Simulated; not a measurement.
CH3NaOSi

Input

```
crystal:
  periodic: [false, false, false]
  atoms:
    - {symbol: O, position_ang: [0.224869, -0.727691, -1.453203]}
    - {symbol: C, position_ang: [-0.335564, 0.074704, -0.694354]}
    - {symbol: Si, position_ang: [-0.448207, -0.236826, 1.194212]}
    - {symbol: Na, position_ang: [0.015561, -2.570311, -0.174657]}
    - {symbol: H, position_ang: [-1.175095, 0.963336, 1.722617]}
    - {symbol: H, position_ang: [-0.847140, 0.933258, -1.187071]}
    - {symbol: H, position_ang: [0.997838, 0.084087, 1.490740]}
basis:
  gaussian: {orbitals: def2-TZVPP}
hamiltonian: {xc: pbe0, dispersion: d4}
output: {orbitals: {seedname: orbitals}}
```

Launched as:

```sh
dft run in.yaml --threads 2 --pin off --events-out ev --progress --plain --max-ram 4352MiB
```

Geometry: PBE0-D4/def2-TZVP.

Level of theory: RKS PBE0-D4/def2-TZVPP.

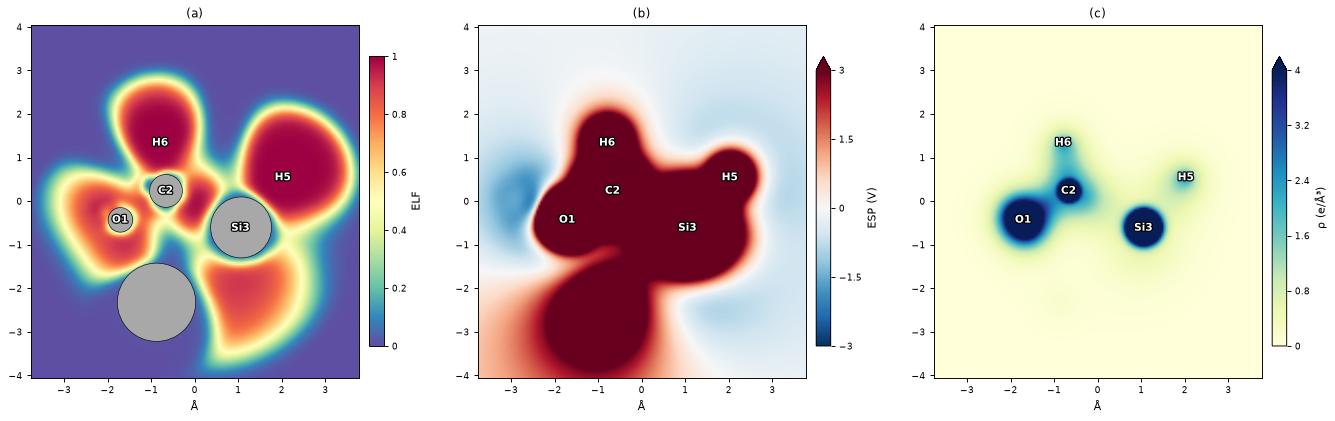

Figure 1. (a) ELF; (b) molecular electrostatic potential; (c) total electron density on the plane of atoms O1, C2 and Si3. Grey discs cover the atomic cores in the ELF map.

### Interpret the plot.

- The plane passes through O, C, Si and H nuclei.
- C–O (1.24 Å): ρ at the midpoint is about 3.1 e/Å³; the ELF peaks at about 0.85 between the atoms, as expected for a polar covalent bond.
- C–Si (1.92 Å): ρ is about 0.89 e/Å³ halfway; the ELF peaks at about 1 between the atoms (a covalent bond).
- C–H (1.11 Å): ρ is about 2 e/Å³ halfway; the ELF climbs to about 1 towards the hydrogen, as it does in any bond to H (a covalent bond by its length).
- Si–H (1.50 Å): the density is about 0.77 e/Å³ at the midpoint; the ELF climbs to about 1 towards the hydrogen.
- In this plane, outside the dense part of the molecule, the potential is most negative (−1.9 V) near O1.

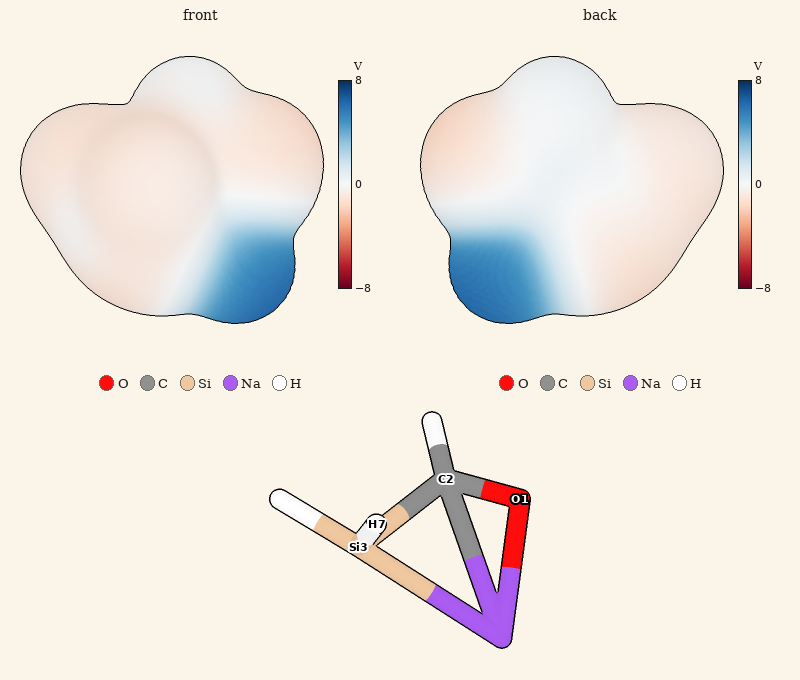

Figure 2. The electrostatic potential painted on the density surface at 0.002 e/bohr³, seen from the front and from behind; the colour scale runs from red (negative) to blue (positive). The bare structure is drawn below in the same view.

### Where is the surface potential most negative and most positive?

The most negative region (about −1.5 V) lies over O1, the most positive (about +6.1 V) over Na4. O1 is a likely acceptor of a hydrogen bond.

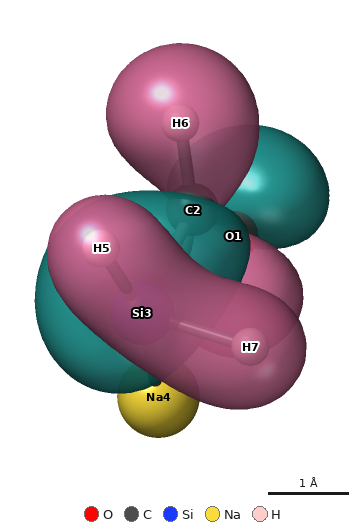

Figure 3. The HOMO−1 at ±0.08 Å⁻³ᐟ² (teal and pink are the two phases), seen at an oblique angle.

### Where does this orbital lie, and at what energy?

By Hirshfeld shares it lies mainly on O1 (about 45 %), Si3 (about 20 %), C2 (about 20 %) and H6 (about 10 %). Its energy is −6.66 eV.

Time and hardware: the PBE0-D4/def2-TZVPP run behind this (7 atoms in its input) took 3.3 s of wall time on 2 threads of Arm Neoverse V2. The host was shared with other jobs. The program was a development build.
